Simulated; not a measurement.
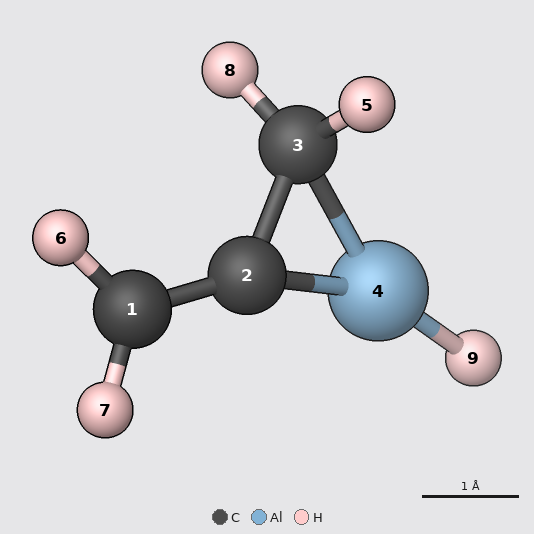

Numbered structure. Computed geometry: PBE-D4/def2-SVP optimisation. No frequency run is at hand to confirm it as a minimum.

Give the bond lengths.

| bond | length (Å) |
| --- | --- |
| C1–C2 | 1.347 |
| C1–H6 | 1.109 |
| C1–H7 | 1.103 |
| C2–C3 | 1.537 |
| C2–Al4 | 1.901 |
| C3–Al4 | 1.958 |
| C3–H5 | 1.115 |
| C3–H8 | 1.110 |
| Al4–H9 | 1.591 |

A run of the calculation behind this (9 atoms in its input) took 16 s on 2 threads of Intel Xeon Platinum 8488C. The host was shared, and the program was a development build.
